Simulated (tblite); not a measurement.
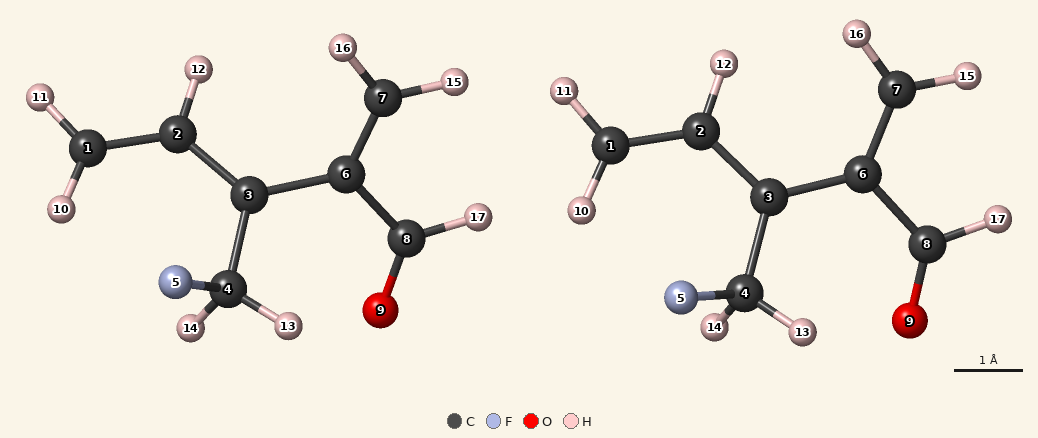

Two geometries of C7H8FO (multiplicity 2), drawn at one scale. One is the start of a relaxation, the other its converged end. Style: ball-and-stick. Shown face on.

The calculation used tblite, GFN2-xTB geometry optimisation, gas phase. 

> Which of the two is the end point?

The right one is the relaxed one. H16 moves most after the best rigid fit: 0.55 Å. Largest moves by element: H 0.55 Å, O 0.47 Å, F 0.42 Å, C 0.33 Å. Some distances before and after: C3–C6 1.474 → 1.436 Å, C2–C3 1.440 → 1.411 Å, C7–H16 1.100 → 1.074 Å, C8–O9 1.226 → 1.204 Å. Bond angles that change, for instance: C4–C3–C6 115.6° → 119.1°, C6–C8–O9 123.5° → 126.9°, C2–C3–C6 123.7° → 120.6°. Among other motions, groups turn about C3–C6 by about 25°. The energy falls by 21.0 kJ/mol in 73 geometry steps. The run took 0.32 s on 1 thread of AMD EPYC 9R45 96-Core Processor (shared host).
